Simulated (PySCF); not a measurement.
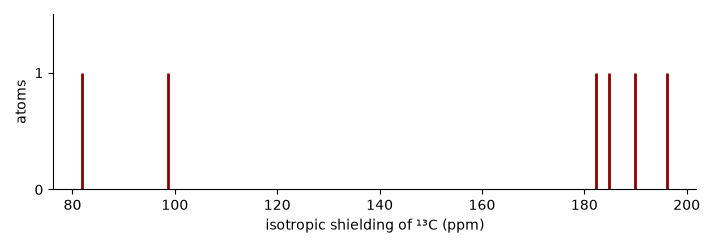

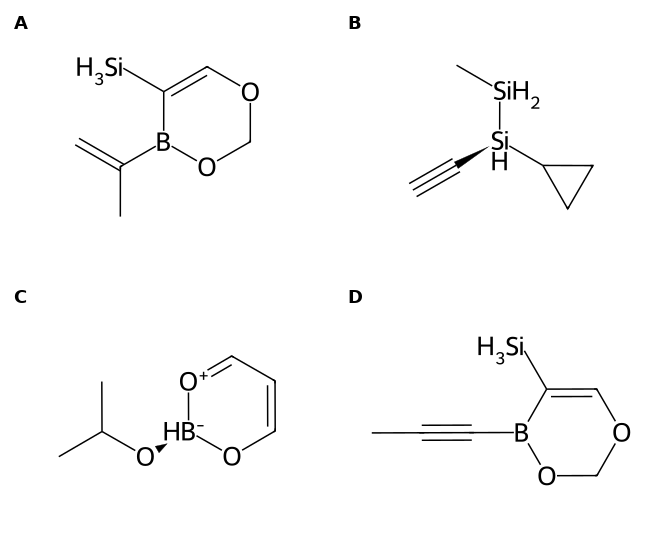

The sticks are computed shieldings of one of the molecules, for one fixed geometry (GFN2-xTB) with near-equal lines merged to their mean. Low shielding means a high chemical shift. Method: GIAO PBE0/pcSseg-1 NMR shielding, non-relativistic, gas phase (PySCF 2.14.0).

> Match the spectrum to a structure.

B, `C#C[Si@@H]([SiH2]C)C1CC1`. Its 6 C atoms give lines at 81.9, 98.7, 182.3, 184.7, 189.9, 196.2 ppm.

The geometry is semi-empirical. Around B, Si such bond lengths and angles can be off by a tenth of an ångström or more and by several degrees, and values that hang on the shape move with them.

Cost: 4 timed runs behind this (PBE0/pcSseg-1 NMR shielding; inputs of 19 to 21 atoms) took 68 to 96 s of wall time each, on one thread of Arm Neoverse N1. The hosts were shared, so the times are rough.
